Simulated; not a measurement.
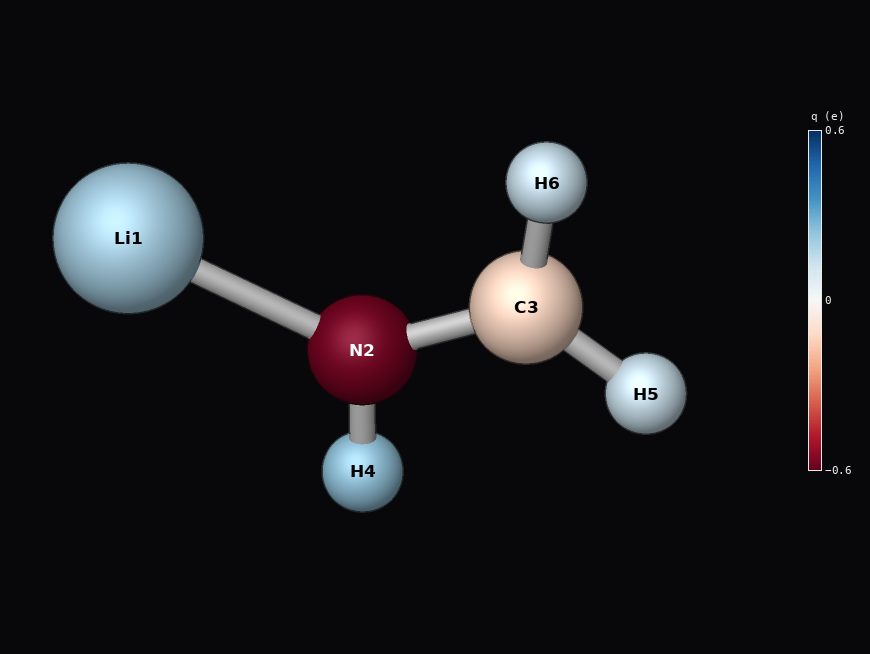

Atoms are coloured by their Mulliken charges. State: neutral, doublet. The geometry was computed by an optimisation with PBE0-D4/def2-TZVP. No frequency run is at hand to confirm it as a minimum. Properties computed with UKS PBE0-D4/def2-TZVP.

Give the Mulliken charges atom by atom.

```tsv
atom	value (e)
Li1	0.20
N2	−0.57
C3	−0.12
H4	0.23
H5	0.13
H6	0.13
```

Mulliken values depend strongly on the basis set and can even reverse the polarity of a bond.

Run time: the PBE0-D4/def2-TZVP relaxation behind this (6 atoms in its input) took 39 s of wall time on 2 threads of Arm Neoverse V2. The host was shared with other jobs. The program was a development build.
